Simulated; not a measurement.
## Geometry relaxation of C2H11NOSi (part 1 of 2)

- system: C2H11NOSi
- method: RKS r2SCAN/cc-pVDZ

The input holds or restrains some coordinates. It belongs to a series of runs on one base structure; here: pulled along the bonds that form and break, towards end A. Figures and captions count atoms from 1; the log counts them from 0 in places.

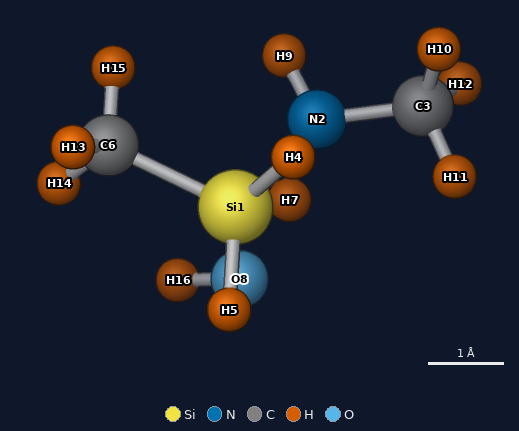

Figure 1. The starting structure (ball-and-stick view, seen at a tilt; atoms are numbered from 1 in the order of the input).

## Input file
```yaml
crystal:
  periodic: [false, false, false]
  atoms:
    - { symbol: Si, position_ang: [0.216, 0.654, 0.8358] }
    - { symbol: "N", position_ang: [-0.5556, -0.7423, -0.5661] }
    - { symbol: C, position_ang: [-1.7619, -1.4615, -0.2382] }
    - { symbol: H, position_ang: [-0.0925, -0.3313, 1.8967] }
    - { symbol: H, position_ang: [-0.1378, 1.9156, 1.5023] }
    - { symbol: C, position_ang: [2.0614, 0.5503, 0.4186] }
    - { symbol: H, position_ang: [-0.7148, 0.4396, -1.1749] }
    - { symbol: O, position_ang: [-0.453, 1.6487, -0.8508] }
    - { symbol: H, position_ang: [0.1166, -1.341, -1.0262] }
    - { symbol: H, position_ang: [-1.5691, -2.297, 0.4426] }
    - { symbol: H, position_ang: [-2.4505, -0.7765, 0.2498] }
    - { symbol: H, position_ang: [-2.2421, -1.8613, -1.1355] }
    - { symbol: H, position_ang: [2.6291, 0.6832, 1.3317] }
    - { symbol: H, position_ang: [2.383, 1.3194, -0.2754] }
    - { symbol: H, position_ang: [2.3395, -0.4123, 0.0025] }
    - { symbol: H, position_ang: [0.2318, 2.0123, -1.4129] }
basis:
  gaussian: { orbitals: cc-pVDZ }
hamiltonian:
  xc: r2scan
relax:
  f_tol: 0.15
  max_steps: 25
  restrain:
    - { distance: [0, 7], at: 3.07, k: 30.0 }
    - { distance: [6, 1], at: 2.32, k: 30.0 }
    - { distance: [0, 1], at: 1.82, k: 30.0 }
    - { distance: [6, 7], at: 0.97, k: 30.0 }
output:
  orbitals: {}
```

Run as:
```bash
dft run input.yaml --threads 4 --pin off --max-ram 5120MiB --backend cpu --events-out ev --progress --plain --runs-dir out
```

## The program's output
```
The last accepted step is kept in [file] (removed where the run ends without a failure and the disk answers)
Engine: dft, aarch64-unknown-linux-gnu
Functional definition: r2SCAN
  parameter k0 = 0.174
  parameter k1 = 0.065
  parameter a1 = 4.9479
  exchange = r2scan_x(k0 = k0, k1 = k1, a1 = a1)
  correlation = r2scan_c
1569 factors; their error is unknown
mean field evaluation 1: about -13650.2781 eV, gradient 7.8e1 eV
mean field evaluation 2: about -13634.8117 eV, gradient 1.1e2 eV
mean field evaluation 4: about -13663.4542 eV, gradient 5.6e0 eV
mean field evaluation 8: about -13663.5270 eV, gradient 2.0e-1 eV
mean field evaluation 16: about -13663.4765 eV, gradient 2.0e-4 eV
mean field -13663.47653162 eV, -502.1235010999 hartree, gradient 1.1e-5 eV, S^2 0.000000; 0 other end points of the search recorded, 0 dependent functions left out
the calculation of the forces begins
reference -13663.47654320 eV, -502.1235015255 hartree; 26, 26 occupied and 103, 103 virtual orbitals, 1569 factors
relax step   1: F+E_penalty+E_count = -13663.47653162 eV  Δ(F+E_penalty+E_count) = +0.000e0 eV  max|allowed force component| = 2.524e0 eV/Å  E_restraint = 32.27485798 eV  max|allowed force component, restraints' pulls added| = 3.411e1 eV/Å  Δτ_max = 0.0000 Å  (29 SCF iters, accepted)
  distance Si 0 - O 7 = 2.0692 Å
  distance H 6 - N 1 = 1.3390 Å
  distance Si 0 - N 1 = 2.1238 Å
  distance H 6 - O 7 = 1.2789 Å
these checks for a lower state are left out or cut short: starts, cluster_reference, orbital_swaps, neighbouring_geometries, increment
1569 factors; their error is unknown
mean field -13663.13404992 eV, -502.1109151296 hartree, gradient 1.0e-5 eV, S^2 0.000000; 0 other end points of the search recorded, 0 dependent functions left out
[... from here on the field's lines of each further geometry are left out, up to the last ...]
relax step   2: F+E_penalty+E_count = -13663.13404992 eV  Δ(F+E_penalty+E_count) = +3.425e-1 eV  max|allowed force component| = 3.158e0 eV/Å  E_restraint = 14.86952960 eV  max|allowed force component, restraints' pulls added| = 2.360e1 eV/Å  Δτ_max = 0.1945 Å  (35 SCF iters, accepted)
relax step   3: F+E_penalty+E_count = -13663.06990423 eV  Δ(F+E_penalty+E_count) = +6.415e-2 eV  max|allowed force component| = 4.088e0 eV/Å  E_restraint = 4.79944163 eV  max|allowed force component, restraints' pulls added| = 1.011e1 eV/Å  Δτ_max = 0.1948 Å  (35 SCF iters, accepted)
relax step   4: F+E_penalty+E_count = -13663.38611377 eV  Δ(F+E_penalty+E_count) = -3.162e-1 eV  max|allowed force component| = 2.667e0 eV/Å  E_restraint = 0.57298806 eV  max|allowed force component, restraints' pulls added| = 4.438e0 eV/Å  Δτ_max = 0.1950 Å  (35 SCF iters, accepted)
relax step   5: F+E_penalty+E_count = -13664.17703066 eV  Δ(F+E_penalty+E_count) = -7.909e-1 eV  max|allowed force component| = 9.423e-1 eV/Å  E_restraint = 0.01050113 eV  max|allowed force component, restraints' pulls added| = 9.700e-1 eV/Å  Δτ_max = 0.1945 Å  (29 SCF iters, accepted)
relax step   6: F+E_penalty+E_count = -13664.39772292 eV  Δ(F+E_penalty+E_count) = -2.207e-1 eV  max|allowed force component| = 7.135e-1 eV/Å  E_restraint = 0.01255079 eV  max|allowed force component, restraints' pulls added| = 7.007e-1 eV/Å  Δτ_max = 0.1999 Å  (29 SCF iters, accepted)
relax step   7: F+E_penalty+E_count = -13664.50897896 eV  Δ(F+E_penalty+E_count) = -1.113e-1 eV  max|allowed force component| = 8.915e-1 eV/Å  E_restraint = 0.03201333 eV  max|allowed force component, restraints' pulls added| = 2.140e0 eV/Å  Δτ_max = 0.1922 Å  (28 SCF iters, accepted)
relax step   8: F+E_penalty+E_count = -13664.56195252 eV  Δ(F+E_penalty+E_count) = -5.297e-2 eV  max|allowed force component| = 1.288e0 eV/Å  E_restraint = 0.01932542 eV  max|allowed force component, restraints' pulls added| = 1.317e0 eV/Å  Δτ_max = 0.1922 Å  (28 SCF iters, accepted)
relax step   9: F+E_penalty+E_count = -13664.63368531 eV  Δ(F+E_penalty+E_count) = -7.173e-2 eV  max|allowed force component| = 6.482e-1 eV/Å  E_restraint = 0.00692098 eV  max|allowed force component, restraints' pulls added| = 5.373e-1 eV/Å  Δτ_max = 0.2000 Å  (36 SCF iters, accepted)
relax step  10: F+E_penalty+E_count = -13664.59951492 eV  Δ(F+E_penalty+E_count) = +3.417e-2 eV  max|allowed force component| = 1.363e0 eV/Å  E_restraint = 0.00631130 eV  max|allowed force component, restraints' pulls added| = 8.661e-1 eV/Å  Δτ_max = 0.1998 Å  (29 SCF iters, rejected (line search))
relax step  11: F+E_penalty+E_count = -13664.66211992 eV  Δ(F+E_penalty+E_count) = -2.843e-2 eV  max|allowed force component| = 7.494e-1 eV/Å  E_restraint = 0.00624808 eV  max|allowed force component, restraints' pulls added| = 3.216e-1 eV/Å  Δτ_max = 0.0975 Å  (30 SCF iters, accepted)
relax step  12: F+E_penalty+E_count = -13664.67422427 eV  Δ(F+E_penalty+E_count) = -1.210e-2 eV  max|allowed force component| = 5.603e-1 eV/Å  E_restraint = 0.00644262 eV  max|allowed force component, restraints' pulls added| = 9.328e-2 eV/Å  Δτ_max = 0.1000 Å  (30 SCF iters, accepted)
relax step  13: F+E_penalty+E_count = -13664.66937356 eV  Δ(F+E_penalty+E_count) = +4.851e-3 eV  max|allowed force component| = 9.599e-1 eV/Å  E_restraint = 0.00620313 eV  max|allowed force component, restraints' pulls added| = 8.139e-1 eV/Å  Δτ_max = 0.1463 Å  (28 SCF iters, rejected (line search))
relax step  14: F+E_penalty+E_count = -13664.67783601 eV  Δ(F+E_penalty+E_count) = -3.612e-3 eV  max|allowed force component| = 4.819e-1 eV/Å  E_restraint = 0.00629280 eV  max|allowed force component, restraints' pulls added| = 2.403e-1 eV/Å  Δτ_max = 0.0722 Å  (30 SCF iters, accepted)
relax step  15: F+E_penalty+E_count = -13664.68089651 eV  Δ(F+E_penalty+E_count) = -3.061e-3 eV  max|allowed force component| = 4.825e-1 eV/Å  E_restraint = 0.00612331 eV  max|allowed force component, restraints' pulls added| = 2.969e-2 eV/Å  Δτ_max = 0.0750 Å  (30 SCF iters, accepted)
relax step  16: F+E_penalty+E_count = -13664.68137152 eV  Δ(F+E_penalty+E_count) = -4.750e-4 eV  max|allowed force component| = 5.018e-1 eV/Å  E_restraint = 0.00707706 eV  max|allowed force component, restraints' pulls added| = 3.727e-1 eV/Å  Δτ_max = 0.1098 Å  (30 SCF iters, rejected (line search))
the calculation of the forces begins
reference -13664.68290891 eV, -502.1678346478 hartree; 26, 26 occupied and 103, 103 virtual orbitals, 1569 factors
relax step  17: F+E_penalty+E_count = -13664.68289683 eV  Δ(F+E_penalty+E_count) = -2.000e-3 eV  max|allowed force component| = 4.725e-1 eV/Å  E_restraint = 0.00640877 eV  max|allowed force component, restraints' pulls added| = 6.859e-2 eV/Å  Δτ_max = 0.0536 Å  (30 SCF iters, accepted)
```

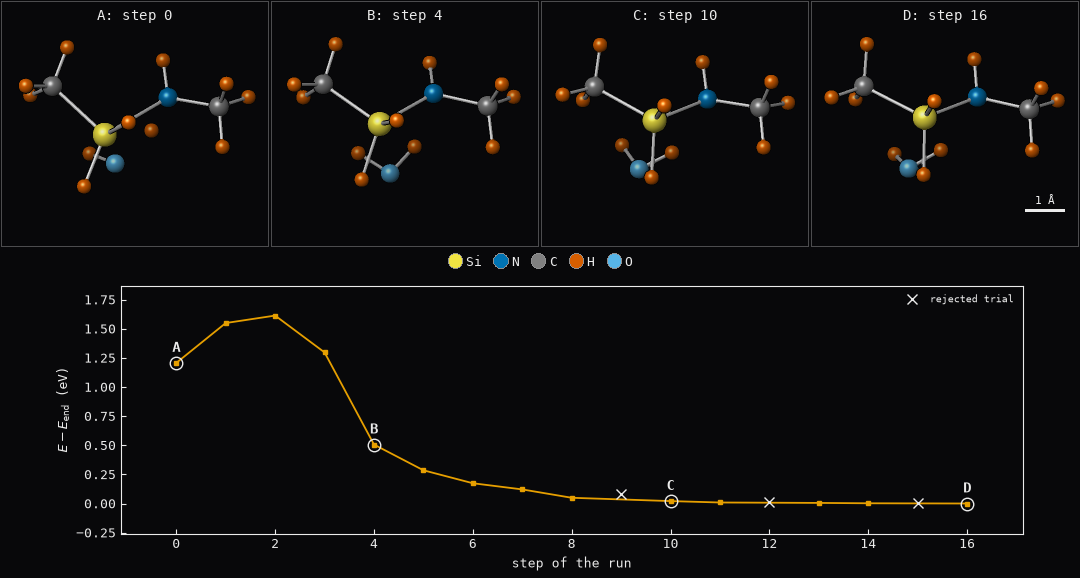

Figure 2. Frames of the restrained relaxation (ball-and-stick view, seen at a tilt) above the curves, on which the letters mark them (the first geometry is step 0 here and step 1 in the log).

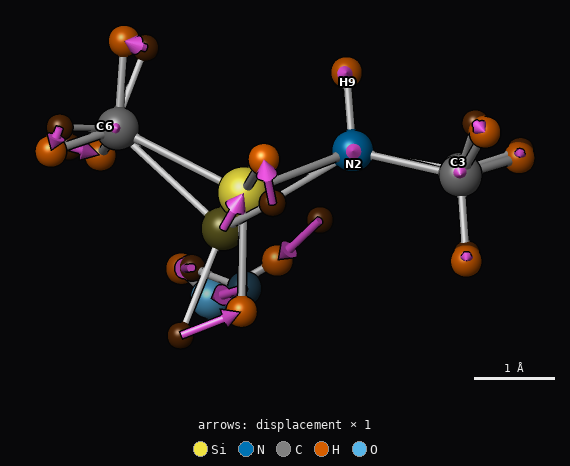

Figure 3. Start (faint) and end (solid) with the displacements as pink arrows, at true length (ball-and-stick view, seen at a tilt). The two geometries are laid on each other by the best rigid fit. After 16 geometry steps the energy has fallen by 1.206 eV. The largest force component goes from 2.5 to 0.47 eV/Å. The line search rejected the trial steps at points 9, 12, 15 (counted from 0) and went back. H7 moves most after the best rigid fit: 0.88 Å. Largest moves by element: H 0.88 Å, O 0.69 Å, Si 0.61 Å, N 0.19 Å, C 0.14 Å. Among the contacts that change: Si1–N2 2.124 → 1.803 Å, H7–O8 1.279 → 0.973 Å, Si1–H4 1.480 → 1.513 Å, Si1–H5 1.470 → 1.493 Å. New bonds form: H7–O8 (1.28 → 0.97 Å). Among the angles that change: N2–Si1–H5 140.9° → 107.4°, N2–Si1–H4 87.7° → 110.0°, N2–Si1–C6 99.9° → 109.3°. (Atoms are counted from 1 in the order of the input.)

```
  distance Si 0 - O 7 = 3.0776 Å
  distance H 6 - N 1 = 2.3110 Å
  distance Si 0 - N 1 = 1.8033 Å
  distance H 6 - O 7 = 0.9728 Å
1569 factors; their error is unknown
mean field -13664.68289683 eV, -502.1678342039 hartree, gradient 1.6e-5 eV, S^2 0.000000; 1 other end points of the search recorded, 0 dependent functions left out
the calculation of the forces begins
reference -13664.68290891 eV, -502.1678346478 hartree; 26, 26 occupied and 103, 103 virtual orbitals, 1569 factors
Total energy: -13664.68290891 eV, -502.1678346478 hartree
Atom 0 at     0.267426     0.077676     0.979013 Å, force    -0.188504    -0.395838    -0.221892 eV/Å
Atom 1 at    -0.526266    -0.801264    -0.380883 Å, force     0.216938     0.472502     0.252827 eV/Å
Atom 2 at    -1.799853    -1.464731    -0.099945 Å, force    -0.017533    -0.004298     0.007083 eV/Å
Atom 3 at     0.316972    -0.805388     2.206872 Å, force     0.003403     0.003066    -0.003518 eV/Å
Atom 4 at    -0.595014     1.248550     1.318793 Å, force    -0.002863    -0.005052     0.005395 eV/Å
Atom 5 at     2.020972     0.526169     0.486615 Å, force     0.007235     0.007985     0.002866 eV/Å
Atom 6 at    -0.584149     1.259451    -1.425234 Å, force     0.013576    -0.263384     0.113013 eV/Å
Atom 7 at    -0.189458     2.134017    -1.264733 Å, force     0.013029     0.200309    -0.220991 eV/Å
Atom 8 at     0.119569    -1.443849    -0.844158 Å, force    -0.007458     0.002391     0.015793 eV/Å
Atom 9 at    -1.724743    -2.324586     0.597885 Å, force    -0.005533     0.015944    -0.014203 eV/Å
Atom 10 at    -2.497153    -0.738032     0.350398 Å, force     0.017960    -0.012394    -0.012398 eV/Å
Atom 11 at    -2.265254    -1.824477    -1.033566 Å, force     0.002387     0.001992     0.011940 eV/Å
Atom 12 at     2.529277     1.036416     1.321123 Å, force    -0.002733    -0.002341    -0.015947 eV/Å
Atom 13 at     1.996177     1.205472    -0.377174 Å, force     0.002544    -0.011162     0.009305 eV/Å
Atom 14 at     2.607461    -0.373628     0.237729 Å, force    -0.003362     0.007750     0.002431 eV/Å
Atom 15 at     0.324137     2.288105    -2.072735 Å, force    -0.049086    -0.017469     0.068295 eV/Å
Dipole moment:     0.155302    -0.330643    -0.372084 e Å
```

## Trajectory as extended XYZ (Å, eV, eV/Å), 17 frames, from step=1 to step=17
```
16
Properties=species:S:1:pos:R:3:forces:R:3 step=1 energy=-13663.47653
Si    0.2160    0.6540    0.8358    0.2496  -0.6511  -2.1710
N    -0.5556   -0.7423   -0.5661   -0.2198   2.5236  -0.2191
C    -1.7619   -1.4615   -0.2382    0.1658  -0.2041   0.0068
H    -0.0925   -0.3313    1.8967   -0.1040  -0.4133   0.5687
H    -0.1378    1.9156    1.5023   -0.1538   0.4995   0.4051
C     2.0614    0.5503    0.4186   -0.6280   0.0897   0.2626
H    -0.7148    0.4396   -1.1749    0.5743  -0.6306   0.7793
O    -0.4530    1.6487   -0.8508   -0.7786  -0.9781   0.4186
H     0.1166   -1.3410   -1.0262    0.4962  -0.2102  -0.0732
H    -1.5691   -2.2970    0.4426   -0.0239  -0.2542   0.3075
H    -2.4505   -0.7765    0.2498   -0.4388   0.1966   0.2176
H    -2.2421   -1.8613   -1.1355   -0.2636  -0.1517  -0.2617
H     2.6291    0.6832    1.3317    0.4222   0.0779   0.5760
H     2.3830    1.3194   -0.2754    0.0982   0.4493  -0.3613
H     2.3395   -0.4123    0.0025    0.0641  -0.5440  -0.1923
H     0.2318    2.0123   -1.4129    0.5402   0.2004  -0.2637
16
Properties=species:S:1:pos:R:3:forces:R:3 step=2 energy=-13663.13405
Si    0.2467    0.5340    0.9124   -0.3071   0.4485  -3.1580
N    -0.5059   -0.8054   -0.4434    0.2156   2.8949  -0.5041
C    -1.7627   -1.4710   -0.2299    0.3773  -0.2392   0.6159
H    -0.0978   -0.3582    1.9267   -0.2041  -1.3833   2.1039
H    -0.1347    1.9015    1.5007   -0.0667  -0.5246  -0.3215
C     2.0635    0.5466    0.4225   -0.3221  -0.0884   0.1995
H    -0.7264    0.6201   -1.2465    0.9774   1.5730   0.7202
O    -0.5443    1.7120   -1.0086   -1.3110  -2.0169   0.3075
H     0.1248   -1.3521   -1.0224    0.4040  -0.0457   0.1961
H    -1.5751   -2.3047    0.4483   -0.5543  -0.6451   0.4309
H    -2.4537   -0.7760    0.2523   -0.3522   0.0775   0.1339
H    -2.2409   -1.8608   -1.1387    0.0286   0.0467  -0.2530
H     2.6349    0.6838    1.3370    0.4308   0.0708   0.4360
H     2.3803    1.3231   -0.2774   -0.1557   0.2735  -0.1442
H     2.3417   -0.4174    0.0009    0.1487  -0.4177  -0.1387
H     0.2496    2.0244   -1.4337    0.6908  -0.0241  -0.6244
16
Properties=species:S:1:pos:R:3:forces:R:3 step=3 energy=-13663.06990
Si    0.2768    0.4223    0.9671   -0.5432   1.6483  -4.0881
N    -0.4546   -0.8616   -0.3278    0.8409   2.2915  -0.5898
C    -1.7567   -1.4755   -0.2176    0.3171  -0.2046   0.8521
H    -0.1008   -0.3852    1.9691   -0.4534  -2.1112   3.4091
H    -0.1348    1.8834    1.4883    0.0414  -1.2703  -0.6934
C     2.0640    0.5427    0.4251   -0.0132  -0.3340   0.2616
H    -0.7404    0.7960   -1.3289    0.5394   0.2144   0.1263
O    -0.6249    1.7656   -1.1460   -0.3533   0.2336  -0.0553
H     0.1306   -1.3494   -1.0179    0.1283   0.4829   0.4444
H    -1.5880   -2.3163    0.4548   -0.8794  -0.7897   0.4166
H    -2.4569   -0.7755    0.2536   -0.2429   0.0068   0.0890
H    -2.2356   -1.8566   -1.1404    0.3551   0.2622  -0.1347
H     2.6401    0.6845    1.3411    0.4286   0.0509   0.2875
H     2.3757    1.3254   -0.2776   -0.3561   0.1778  -0.0083
H     2.3448   -0.4218   -0.0005    0.2691  -0.3316  -0.1130
H     0.2607    2.0219   -1.4424   -0.0784  -0.3270  -0.2041
16
Properties=species:S:1:pos:R:3:forces:R:3 step=4 energy=-13663.38611
Si    0.2930    0.3335    0.9811   -0.7768   1.4895  -2.6675
N    -0.3988   -0.8982   -0.2332    0.2811   1.4286  -1.0334
C    -1.7403   -1.4781   -0.1919    0.1999  -0.1758   0.7491
H    -0.1017   -0.4286    2.0615   -0.0957  -1.2957   2.6034
H    -0.1342    1.8303    1.4563    0.0070  -1.4107  -0.8200
C     2.0685    0.5296    0.4322    0.1969  -0.4187   0.2507
H    -0.7704    0.9252   -1.4174   -0.0060  -1.3231  -0.0463
O    -0.6940    1.8655   -1.2985    0.7079   1.4854  -0.1428
H     0.1381   -1.3218   -1.0048    0.0904   0.6940   0.4987
H    -1.6227   -2.3423    0.4678   -0.8119  -0.5705   0.2845
H    -2.4595   -0.7763    0.2569   -0.0388  -0.0204   0.0884
H    -2.2120   -1.8396   -1.1378    0.6640   0.3981   0.0694
H     2.6527    0.6843    1.3468    0.3331   0.0068   0.1273
H     2.3589    1.3260   -0.2726   -0.4488   0.0450   0.0962
H     2.3584   -0.4311   -0.0027    0.3772  -0.2342  -0.0835
H     0.2642    2.0216   -1.4437   -0.6795  -0.0983   0.0259
16
Properties=species:S:1:pos:R:3:forces:R:3 step=5 energy=-13664.17703
Si    0.2778    0.2922    0.9772   -0.2754  -0.3538  -0.6761
N    -0.3969   -0.8655   -0.2286   -0.4037   0.7640  -0.4012
C    -1.7249   -1.4890   -0.1414    0.2087   0.0629  -0.0725
H    -0.0217   -0.4443    2.2200    0.2864  -0.2263   0.6423
H    -0.1946    1.7021    1.3230   -0.2759  -0.4226  -0.4943
C     2.0734    0.4812    0.4584    0.2406  -0.1055   0.1322
H    -0.8177    1.0058   -1.5000   -0.0882  -0.5570   0.0980
O    -0.7129    1.9590   -1.4040    0.9423   0.5514  -0.1985
H     0.1495   -1.2339   -1.0138    0.0190   0.3825   0.4342
H    -1.6885   -2.3878    0.4975   -0.2116  -0.1257   0.0806
H    -2.4612   -0.7865    0.2819    0.0267  -0.0234   0.0985
H    -2.1379   -1.7936   -1.1315    0.3463   0.1599   0.2633
H     2.6832    0.6732    1.3562    0.0973  -0.0145  -0.0144
H     2.2848    1.3072   -0.2471   -0.2408  -0.1173   0.1081
H     2.4195   -0.4599    0.0051    0.1574  -0.0207   0.0123
H     0.2682    2.0397   -1.4529   -0.8292   0.0461  -0.0125
```

The r2SCAN/cc-pVDZ relaxation behind this (16 atoms in its input) took 81 s of wall time on 4 threads of Arm Neoverse N1, with a peak memory of 0.22 GiB. The host was shared, and the program was a development build.
